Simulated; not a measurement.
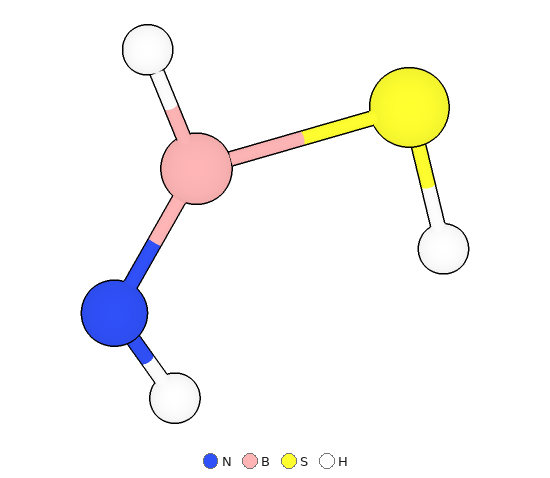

Charge −1, singlet. The computed structure is the end point of a PBE0-D4/def2-TZVPD optimisation. No frequency run is at hand to confirm it as a minimum. Level of theory: RHF-CCSD(T), frozen core/def2-TZVPPD.

Computed properties:

The species is BH3NS(-).
- T1 diagnostic: 0.015

The CCSD(T)/def2-TZVPPD run behind this (6 atoms in its input) took 43 s on 2 threads of Arm Neoverse N1. The host was shared, and the program was a development build.
